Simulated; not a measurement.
**CH$_{20}$O$_{12}$: molecular dynamics (part 1 of 2)**

System: CH$_{20}$O$_{12}$ (disordered cell, 33 atoms in the cell).
Method: DFT r2SCAN-D3(BJ), scalar-relativistic, plane waves, PAW, no spin polarisation.

It belongs to a series of runs on one base structure; here: dynamics from the start. Figures and captions count atoms from 1; the log counts them from 0 in places.

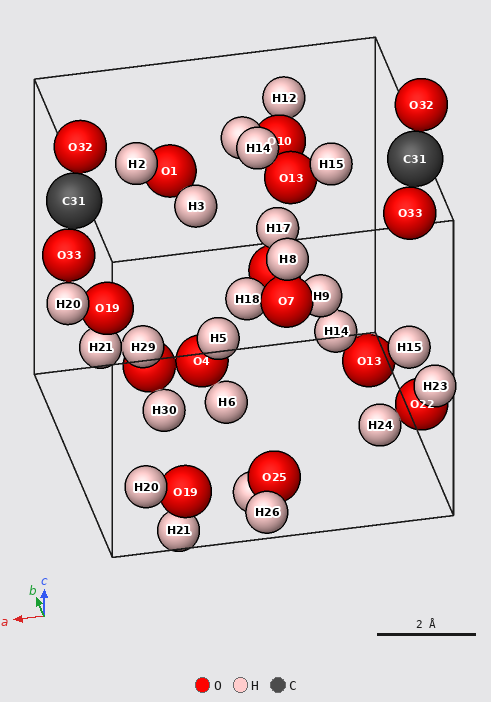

The structure as given in the input (spheres-only view of the cell of the calculation, seen at an oblique angle; atoms are numbered from 1 in the order of the input).

## Input
```yaml
crystal:
  lattice:
    - [7.15309, 0.0, 0.0]
    - [0.0, 7.15309, 0.0]
    - [0.0, 0.0, 7.15309]
  atoms:
    - { symbol: O, position: [0.64016619, 0.83387893, 0.74087629] }
    - { symbol: H, position: [0.71344609, 0.94455068, 0.70789335] }
    - { symbol: H, position: [0.57058097, 0.80867091, 0.62760498] }
    - { symbol: O, position: [0.64195871, 0.41687445, 0.35691717] }
    - { symbol: H, position: [0.56825013, 0.53092619, 0.35117765] }
    - { symbol: H, position: [0.58800874, 0.34110657, 0.25574874] }
    - { symbol: O, position: [0.33347734, 0.67677703, 0.35400854] }
    - { symbol: H, position: [0.30484432, 0.79538946, 0.41784699] }
    - { symbol: H, position: [0.25482379, 0.58668238, 0.41663713] }
    - { symbol: O, position: [0.36665286, 0.62853036, 0.93081067] }
    - { symbol: H, position: [0.45306951, 0.72643584, 0.89330446] }
    - { symbol: H, position: [0.34956593, 0.64571688, 1.06406989] }
    - { symbol: O, position: [0.25316103, 0.97891967, 0.57379438] }
    - { symbol: H, position: [0.32557968, 1.08585518, 0.61753095] }
    - { symbol: H, position: [0.12436632, 1.02427372, 0.57310748] }
    - { symbol: O, position: [0.45141089, 0.31417825, 0.69984911] }
    - { symbol: H, position: [0.41743197, 0.42864405, 0.76599355] }
    - { symbol: H, position: [0.52561818, 0.35075905, 0.59142933] }
    - { symbol: O, position: [0.79195006, 0.97531564, 0.20922277] }
    - { symbol: H, position: [0.88538552, 1.07094558, 0.17923061] }
    - { symbol: H, position: [0.83787801, 0.86076294, 0.15473806] }
    - { symbol: O, position: [0.03013836, 0.27574952, 0.21156558] }
    - { symbol: H, position: [-0.03539735, 0.39188134, 0.19065427] }
    - { symbol: H, position: [0.15010801, 0.28554164, 0.15078564] }
    - { symbol: O, position: [0.48201112, 0.19042769, 1.08071548] }
    - { symbol: H, position: [0.49782592, 0.21581595, 0.94802362] }
    - { symbol: H, position: [0.56439012, 0.08536193, 1.1065914] }
    - { symbol: O, position: [0.87022962, 0.09507572, 0.57182153] }
    - { symbol: H, position: [0.85851212, 0.22807858, 0.55223127] }
    - { symbol: H, position: [0.83891096, 0.04183602, 0.44955516] }
    - { symbol: C, position: [0.9731129, 0.6079234, 0.82784146] }
    - { symbol: O, position: [0.9461424, 0.64699478, 0.98315654] }
    - { symbol: O, position: [0.99906562, 0.56401756, 0.67438225] }
basis:
  ecutwfc: 500.0
kpoints:
  mp_grid: { grid: [1, 1, 1] }
hamiltonian:
  xc: r2scan
  dispersion: d3bj
scf:
  occupations: { method: fermi_dirac, width: 0.05 }
  lower_state_search: "off"
md:
  timestep: 0.5
  n_steps: 20
  ensemble: nvt_langevin
  temperature: 350.0
  initial_velocities: maxwell_boltzmann
  seed: 893973
  friction: 0.02
```

Run on 1 thread of Arm Neoverse V1, 24 GiB of memory available, shared host.

Launch command:
```bash
dft run input.yaml --threads 1 --pin off --max-ram 3072MiB --backend cpu --events-out ev --progress --plain --runs-dir out
```

## Output
```
Warning: md: disabling space-group detection — thermal motion breaks the input geometry's symmetry, so no spatial operation reduces the k-mesh or symmetrises the density; time reversal is kept, so that k and −k are solved as one point where they differ and the mesh holds both, and exact exchange and, on two spinor components, a DFT+U term hold to it where the run has them: on two components no moment then forms, and a state that bears one, which a typed moment (crystal.atoms[].spin; refused beside efield: under a hybrid functional) reaches, can lie lower, under hf by electronvolts; crystal.symmetry.detect: false (a key that needs symmetry detection or time reversal refuses this as the deck is read) with time_reversal: false beside it drops time reversal too
Warning: the engine holds no damping parameters fitted to this dispersion correction and functional, so the run takes those fitted to r2scan beside the three-body term, which d3bj leaves out (hamiltonian.dispersion, under Limitations)
Engine: dft, aarch64-unknown-linux-gnu
Pseudopotentials: kind: paw
Pseudopotential: O, paw, valence charge 6, recommended cutoff 500 eV (meta_gga), O.paw
Pseudopotential: H, paw, valence charge 1, recommended cutoff 500 eV (meta_gga), H.paw
Pseudopotential: C, paw, valence charge 4, recommended cutoff 500 eV (meta_gga), C.paw
Functional definition: r2SCAN
  parameter k0 = 0.174
  parameter k1 = 0.065
  parameter a1 = 4.9479
  exchange = r2scan_x(k0 = k0, k1 = k1, a1 = a1)
  correlation = r2scan_c
Crystal: 33 atoms, lattice volume = 366.000 Å³
Basis set: ecut = 500 eV, 9315 PW (Γ), exchange–correlation on 216×216×216 points (64 copies of the dense FFT grid, shifted against one another)
Bands: 81, of which v1, the nominal top of the filled ones, is band 48 counted from 1 (47 counted from 0)
Symmetry: 1 space group operations
k-points: 1
Non-local potential: O, projectors of the file, l = 0: 2, l = 1: 2, l = 2: 1
Non-local potential: H, projectors of the file, l = 0: 2, l = 1: 1
Non-local potential: C, projectors of the file, l = 0: 2, l = 1: 2, l = 2: 1
PAW form: soft (Blöchl's): semilocal exchange-correlation on the pseudo side does not see the compensation charge
PAW frozen core: O, regenerated for the run's functional (the file was generated under x = pbe(κ = 0.804, μ = 0.2195149727645171), c = pbe(β = 0.06672455060314922))
PAW frozen core: C, regenerated for the run's functional (the file was generated under x = pbe(κ = 0.804, μ = 0.2195149727645171), c = pbe(β = 0.06672455060314922))
PAW one-centre angular grid: O, 302 points (default); XC on 160 Gauss nodes
PAW one-centre angular grid: H, 302 points (default); XC on 160 Gauss nodes
PAW one-centre angular grid: C, 302 points (default); XC on 239 of its mesh's 2573 points in the sphere
Initial density: superposition of atomic densities (neutral atoms: chi_scale 0, normalization atom), corrected by the library's trained network
Initial wavefunctions: pseudopotential atomic-orbital guess
Functional: x = r2scan, c = r2scan; τ floored in thin density (d = 2e-4 eV/Å³)
SCF iter   1: F=-7396.309596 eV  HF=-7397.018896 eV  |F-HF|=7.09e-1  |Δ(HF+E_count)|=         —  Δρ=7.01e-3  dr2=1.99e-1  dr2_τ=1.98e0  ethr=1.77e-3  ⟨swp⟩=6.0  Hψ=382  notcnv=0  defer=11
preconditioner: auto → Resta (q_TF=auto, 2.183 Å⁻¹)  ε∞=2.0  [insulator: Δε(μ)=5.494 eV  Ē_g=18.460 eV  σ=0.050 eV  W_gap=1.00  n_scr=80 (ndim 8)  ℏωp=18.8 eV  f_vac=0.287  D(μ)=0.00/eV (n_scr^D=0)  ε∞_Penn≈2.0]
SCF iter   2: F=-7396.391552 eV  HF=-7396.411597 eV  |F-HF|=2.00e-2  |Δ(HF+E_count)|=   6.07e-1  Δρ=3.75e-3  dr2=2.51e-2  dr2_τ=6.93e-3  ethr=2.07e-4  ⟨swp⟩=3.0  Hψ=158  notcnv=0  defer=24
SCF iter   3: F=-7396.395685 eV  HF=-7396.397008 eV  |F-HF|=1.32e-3  |Δ(HF+E_count)|=   1.46e-2  Δρ=1.47e-3  dr2=6.23e-3  dr2_τ=6.34e-4  ethr=2.62e-5  ⟨swp⟩=2.0  Hψ=118  notcnv=0
automatic band count: iteration 3 solves 57 bands in place of 81: the levels show a gap, and the empty bands left out lie too high to hold charge; the band table lists the bands solved (type scf.n_extra_bands for more)
SCF iter   4: F=-7396.396799 eV  HF=-7396.396820 eV  |F-HF|=2.10e-5  |Δ(HF+E_count)|=   1.88e-4  Δρ=3.24e-4  dr2=4.89e-4  dr2_τ=6.05e-5  ethr=6.49e-6  ⟨swp⟩=2.0  Hψ=125  notcnv=0  defer=1
SCF iter   5: F=-7396.396913 eV  HF=-7396.396934 eV  |F-HF|=2.12e-5  |Δ(HF+E_count)|=   1.15e-4  Δρ=2.01e-4  dr2=1.24e-4  dr2_τ=2.22e-5  ethr=5.09e-7  ⟨swp⟩=2.0  Hψ=107  notcnv=0
automatic band count: iteration 5 solves 55 bands in place of 57: the levels show a gap, and the empty bands left out lie too high to hold charge; the band table lists the bands solved (type scf.n_extra_bands for more)
SCF iter   6: F=-7396.396958 eV  HF=-7396.396947 eV  |F-HF|=1.09e-5  |Δ(HF+E_count)|=   1.28e-5  Δρ=5.23e-5  dr2=9.14e-6  dr2_τ=9.89e-7  ethr=1.29e-7  ⟨swp⟩=2.0  Hψ=103  notcnv=0
SCF iter   7: F=-7396.397373 eV  HF=-7396.397376 eV  |F-HF|=3.69e-6  |Δ(HF+E_count)|=   4.29e-4  Δρ=4.33e-5  dr2=6.00e-6  dr2_τ=7.24e-7  ethr=9.53e-9  ⟨swp⟩=2.0  Hψ=103  notcnv=0
SCF iter   8: F=-7396.397376 eV  HF=-7396.397376 eV  |F-HF|=3.75e-7  |Δ(HF+E_count)|=   3.94e-7  Δρ=8.58e-6  dr2=2.26e-7  dr2_τ=2.97e-8  ethr=6.25e-9  ⟨swp⟩=2.0  Hψ=92  notcnv=0
SCF iter   9: F=-7396.397376 eV  HF=-7396.397376 eV  |F-HF|=3.63e-8  |Δ(HF+E_count)|=   4.13e-7  Δρ=3.38e-6  dr2=3.66e-8  dr2_τ=4.52e-9  ethr=3.44e-11  ⟨swp⟩=5.0  Hψ=239  notcnv=0
SCF iter  10: F=-7396.397377 eV  HF=-7396.397377 eV  |F-HF|=8.78e-9  |Δ(HF+E_count)|=   4.05e-8  Δρ=1.52e-6  dr2=7.25e-9  dr2_τ=1.14e-9  ethr=3.44e-11  ⟨swp⟩=5.0  Hψ=222  notcnv=0
SCF 1 converged in 10 iterations: F = -7396.397377 eV  dr2 = 7.25e-9
  greatest PAW one-centre occupation: 0.890 electrons in one spin orbital (limit 2), on the O atom at site 32 (counted from 0), in its partial waves of l = 0
md step     0: t =     0.00 fs  T =   339.4 K  F+E_penalty+E_count = -7396.39737651 eV  E_kin = 1.447712 eV  (10 SCF iters)
Initial density: handed on by an earlier stage of this run
Initial wavefunctions: those handed on with the density
iter 1 solved again at ethr=1.27e-5 eV; its pass at ethr=3.10e-3 eV (dr2=1.22e-2 eV) is discarded
SCF iter   1: F=-7396.351456 eV  HF=-7396.351732 eV  |F-HF|=2.76e-4  |Δ(HF+E_count)|=         —  Δρ=2.85e-3  dr2=1.24e-2  dr2_τ=1.15e-2  ethr=1.27e-5  ⟨swp⟩=3.0  Hψ=298  notcnv=0
automatic band count: iteration 1 solves 55 bands in place of 81: the levels show a gap, and the empty bands left out lie too high to hold charge; the band table lists the bands solved (type scf.n_extra_bands for more)
preconditioner: auto → Resta (q_TF=auto, 2.183 Å⁻¹)  ε∞=2.6  [insulator: Δε(μ)=5.396 eV  Ē_g=15.003 eV  σ=0.050 eV  W_gap=1.00  n_scr=80 (ndim 8)  ℏωp=18.8 eV  f_vac=0.296  D(μ)=0.00/eV (n_scr^D=0)  ε∞_Penn≈2.6]
SCF iter   2: F=-7396.355196 eV  HF=-7396.354758 eV  |F-HF|=4.38e-4  |Δ(HF+E_count)|=   3.03e-3  Δρ=1.25e-3  dr2=1.84e-3  dr2_τ=4.15e-4  ethr=1.27e-5  ⟨swp⟩=2.0  Hψ=112  notcnv=0
SCF iter   3: F=-7396.355440 eV  HF=-7396.355325 eV  |F-HF|=1.16e-4  |Δ(HF+E_count)|=   5.67e-4  Δρ=4.57e-4  dr2=2.99e-4  dr2_τ=5.83e-5  ethr=1.91e-6  ⟨swp⟩=2.0  Hψ=96  notcnv=0
SCF iter   4: F=-7396.355494 eV  HF=-7396.355480 eV  |F-HF|=1.38e-5  |Δ(HF+E_count)|=   1.55e-4  Δρ=6.99e-5  dr2=2.19e-5  dr2_τ=9.36e-7  ethr=3.12e-7  ⟨swp⟩=2.0  Hψ=105  notcnv=0
SCF iter   5: F=-7396.355930 eV  HF=-7396.355933 eV  |F-HF|=2.66e-6  |Δ(HF+E_count)|=   4.53e-4  Δρ=4.67e-5  dr2=6.14e-6  dr2_τ=8.45e-7  ethr=2.28e-8  ⟨swp⟩=2.0  Hψ=101  notcnv=0
SCF iter   6: F=-7396.355933 eV  HF=-7396.355932 eV  |F-HF|=4.23e-7  |Δ(HF+E_count)|=   4.38e-7  Δρ=1.17e-5  dr2=5.03e-7  dr2_τ=3.30e-8  ethr=6.39e-9  ⟨swp⟩=2.0  Hψ=101  notcnv=0
SCF iter   7: F=-7396.355933 eV  HF=-7396.355933 eV  |F-HF|=3.17e-8  |Δ(HF+E_count)|=   5.01e-7  Δρ=4.07e-6  dr2=6.20e-8  dr2_τ=8.25e-9  ethr=5.24e-10  ⟨swp⟩=2.0  Hψ=91  notcnv=0
SCF iter   8: F=-7396.355933 eV  HF=-7396.355933 eV  |F-HF|=1.61e-8  |Δ(HF+E_count)|=   5.49e-8  Δρ=3.07e-6  dr2=3.02e-8  dr2_τ=3.30e-9  ethr=3.44e-11  ⟨swp⟩=5.0  Hψ=230  notcnv=0
[...]
md step     1: t =     0.50 fs  T =   324.2 K  F+E_penalty+E_count = -7396.35593292 eV  E_kin = 1.383051 eV  (8 SCF iters)
[... from here on the SCF iterations and repeated set-up lines of each step are left out, up to the last step ...]
md step     2: t =     1.00 fs  T =   308.4 K  F+E_penalty+E_count = -7396.24661853 eV  E_kin = 1.315337 eV  (8 SCF iters)
md step     3: t =     1.50 fs  T =   282.3 K  F+E_penalty+E_count = -7396.10541667 eV  E_kin = 1.204137 eV  (8 SCF iters)
md step     4: t =     2.00 fs  T =   259.2 K  F+E_penalty+E_count = -7395.99234102 eV  E_kin = 1.105608 eV  (8 SCF iters)
md step     5: t =     2.50 fs  T =   250.2 K  F+E_penalty+E_count = -7395.95698215 eV  E_kin = 1.067087 eV  (6 SCF iters)
md step     6: t =     3.00 fs  T =   273.4 K  F+E_penalty+E_count = -7396.00225549 eV  E_kin = 1.166121 eV  (6 SCF iters)
md step     7: t =     3.50 fs  T =   295.3 K  F+E_penalty+E_count = -7396.08577624 eV  E_kin = 1.259730 eV  (6 SCF iters)
md step     8: t =     4.00 fs  T =   317.1 K  F+E_penalty+E_count = -7396.15352683 eV  E_kin = 1.352537 eV  (6 SCF iters)
md step     9: t =     4.50 fs  T =   333.6 K  F+E_penalty+E_count = -7396.16667242 eV  E_kin = 1.423096 eV  (6 SCF iters)
md step    10: t =     5.00 fs  T =   327.7 K  F+E_penalty+E_count = -7396.10774270 eV  E_kin = 1.397931 eV  (8 SCF iters)
md step    11: t =     5.50 fs  T =   311.7 K  F+E_penalty+E_count = -7395.98847289 eV  E_kin = 1.329758 eV  (6 SCF iters)
md step    12: t =     6.00 fs  T =   274.7 K  F+E_penalty+E_count = -7395.84779231 eV  E_kin = 1.171819 eV  (6 SCF iters)
md step    13: t =     6.50 fs  T =   254.2 K  F+E_penalty+E_count = -7395.74376652 eV  E_kin = 1.084142 eV  (6 SCF iters)
md step    14: t =     7.00 fs  T =   254.4 K  F+E_penalty+E_count = -7395.71738306 eV  E_kin = 1.084957 eV  (6 SCF iters)
md step    15: t =     7.50 fs  T =   277.0 K  F+E_penalty+E_count = -7395.76606993 eV  E_kin = 1.181776 eV  (6 SCF iters)
md step    16: t =     8.00 fs  T =   286.1 K  F+E_penalty+E_count = -7395.84825850 eV  E_kin = 1.220350 eV  (6 SCF iters)
md step    17: t =     8.50 fs  T =   306.9 K  F+E_penalty+E_count = -7395.91179701 eV  E_kin = 1.308974 eV  (6 SCF iters)
md step    18: t =     9.00 fs  T =   313.7 K  F+E_penalty+E_count = -7395.91939288 eV  E_kin = 1.337975 eV  (6 SCF iters)
md step    19: t =     9.50 fs  T =   306.6 K  F+E_penalty+E_count = -7395.85706044 eV  E_kin = 1.307876 eV  (6 SCF iters)
automatic band count: iteration 1 solves 55 bands in place of 81: the levels show a gap, and the empty bands left out lie too high to hold charge; the band table lists the bands solved (type scf.n_extra_bands for more)
preconditioner: auto → Resta (q_TF=auto, 2.183 Å⁻¹)  ε∞=2.6  [insulator: Δε(μ)=5.271 eV  Ē_g=14.845 eV  σ=0.050 eV  W_gap=1.00  n_scr=80 (ndim 8)  ℏωp=18.8 eV  f_vac=0.295  D(μ)=0.00/eV (n_scr^D=0)  ε∞_Penn≈2.6]
md step    20: t =    10.00 fs  T =   268.7 K  F+E_penalty+E_count = -7395.73407353 eV  E_kin = 1.146213 eV  (8 SCF iters)
```

Timing: the r2SCAN-D3(BJ) dynamics run behind this (33 atoms in its input) took 11 min of wall time on one thread of Arm Neoverse V1. The machine was shared with other jobs. The program was a development build.
